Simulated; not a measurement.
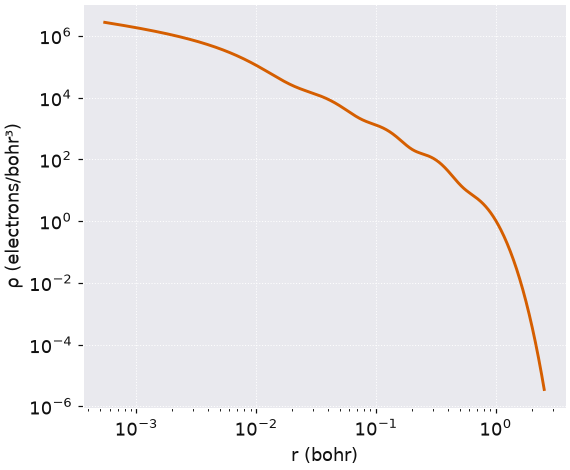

System: the uranium ion U¹⁷⁺, configuration [Xe] 4f14 5d7 (open shells shared over both j by 2j + 1). Method: Dirac Kohn-Sham, PBE, spin-unpolarised, spherical densities, point nucleus; computed with the in-house radial solver.

The plot shows the electron density ρ(r) on a logarithmic scale.

> Describe it and give its main numbers.

The density falls from 2.8×10⁶ electrons/bohr³ at the inner end (r = 0.00055 bohr) to 0.001 at r = 1.89 bohr, a common measure of the size of an atom or ion. The steps in the slope mark the shells; the radial density has its minima at 0.018, 0.074 and 0.21 bohr.

Cost: the run behind this needed 0.17 s on one thread (processor not recorded).
